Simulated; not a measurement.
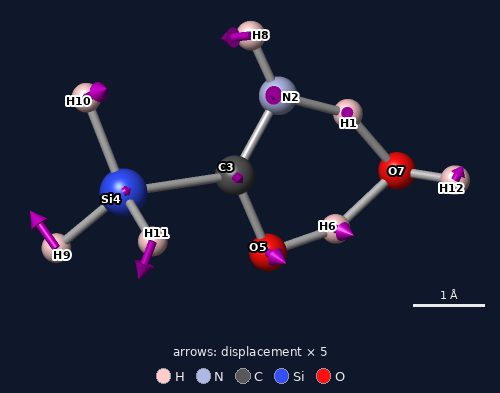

A constrained relaxation of CH7NO2Si. The starting structure is drawn; purple arrows show the displacements, 5 times their true length. The two geometries are superimposed by the best rigid fit.

The picture is a ball-and-stick view, seen at a tilt.

The reaction that was planned forms O5–H6, H1–O7 and breaks H1–N2, H6–O7 (atoms numbered from 1 in input order).

Method: RKS PBE0-D4/def2-SVP.

Input file:
```yaml
crystal:
  periodic: [false, false, false]
  atoms:
    - {symbol: H, position_ang: [-0.732900, 1.580500, -0.679400]}
    - {symbol: N, position_ang: [-0.662800, 0.842200, 0.363600]}
    - {symbol: C, position_ang: [0.022100, -0.214500, 0.046000]}
    - {symbol: Si, position_ang: [0.420400, -1.693600, 1.191600]}
    - {symbol: O, position_ang: [0.520300, -0.312800, -1.132400]}
    - {symbol: H, position_ang: [0.145200, 0.672100, -1.725600]}
    - {symbol: O, position_ang: [-0.436300, 1.808000, -1.857800]}
    - {symbol: H, position_ang: [-1.065100, 0.900500, 1.285400]}
    - {symbol: H, position_ang: [0.078300, -2.913300, 0.469100]}
    - {symbol: H, position_ang: [-0.380500, -1.532700, 2.410500]}
    - {symbol: H, position_ang: [1.848100, -1.620700, 1.498100]}
    - {symbol: H, position_ang: [0.243000, 2.484400, -1.869100]}
basis:
  gaussian: {orbitals: def2-SVP}
hamiltonian: {xc: pbe0, dispersion: d4}
relax: {f_tol: 0.04, max_steps: 150, escape_saddle: false, constraints: [{distance: [4, 5]}, {distance: [0, 6]}, {distance: [0, 1]}, {distance: [5, 6]}]}
```

Run as
```bash
dft run in.yaml --threads 8 --pin off --events-out ev --progress --plain --max-ram 19148MiB
```

> Which element moves most?

Hydrogen: up to 0.13 Å, against 0.08 Å for oxygen.

> What did the optimiser do to the structure, and how much energy did it gain?

The largest move after the best rigid fit is that of H9, 0.13 Å. By element the largest moves are H 0.13 Å, O 0.08 Å, N 0.07 Å, C 0.03 Å, Si 0.02 Å. Some distances before and after: Si4–H11 1.462 → 1.490 Å, Si4–H10 1.467 → 1.495 Å, N2–C3 1.299 → 1.307 Å, O7–H12 0.959 → 0.965 Å. After 5 geometry steps the energy has fallen by 4.35 kJ/mol. The largest force component left free by the constraints goes from 0.62 to 0.021 eV/Å.

The PBE0-D4/def2-SVP run behind this (12 atoms in its input) took 4 s of wall time on 8 threads of Intel Xeon 6975P-C. The host was shared, and the program was a development build.
